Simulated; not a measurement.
Consider C2H4···CH3Cl (SMILES C=C.CCl).

```xyz
11

C     0.5519    0.3338   -1.9538
C    -0.4852   -0.3610   -1.5133
H     1.5170   -0.1308   -2.1261
H     0.4780    1.3951   -2.1662
H    -1.4508    0.1010   -1.3394
H    -0.4139   -1.4217   -1.2991
C     0.0828    0.1014    2.0881
Cl   -1.3733   -0.9079    1.9856
H     0.4220    0.3130    1.0764
H     0.8433   -0.4454    2.6407
H    -0.1718    1.0224    2.6073
```

Geometry: PBE0-D4/def2-TZVP.

Computed with RKS PBE0-D4/def2-TZVPPD.

What can the converged electron density and electron localisation function tell about the bonding?

Answer. C2···H9 (2.83 Å): the density falls to about 0.04 e/Å³ on the way; the ELF dips to about 0 between them (a non-bonded, intermolecular contact).
C–C (1.32 Å): the density is about 2.4 e/Å³ at the midpoint; the ELF peaks at about 0.95 between the atoms: a short, multiple covalent bond.
C–Cl (1.77 Å): the density is about 1.3 e/Å³ at the midpoint; the ELF peaks at about 0.90 between the atoms: a shared electron pair.
C–H (1.09 Å): the density is about 2.1 e/Å³ at the midpoint; the ELF climbs to about 1 towards the hydrogen, as it does in any bond to H: an ordinary covalent bond to hydrogen.

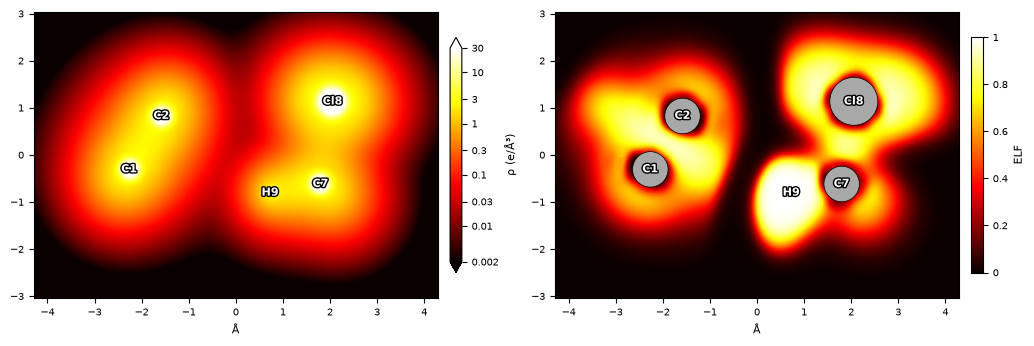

Computed electron density and electron localisation function on the plane of atoms Cl8, C7 and H9, in this order. Grey discs cover the atomic cores in the ELF map. 

Time and hardware: the PBE0-D4/def2-TZVPPD run behind this (11 atoms in its input) took 3.1 s of wall time on 4 threads of AMD EPYC 7R43. The command was `dft run in.yaml --threads 4 --pin off --events-out ev --progress --plain --max-ram 9574MiB`. The host was shared, so the time is rough. The program was a development build.
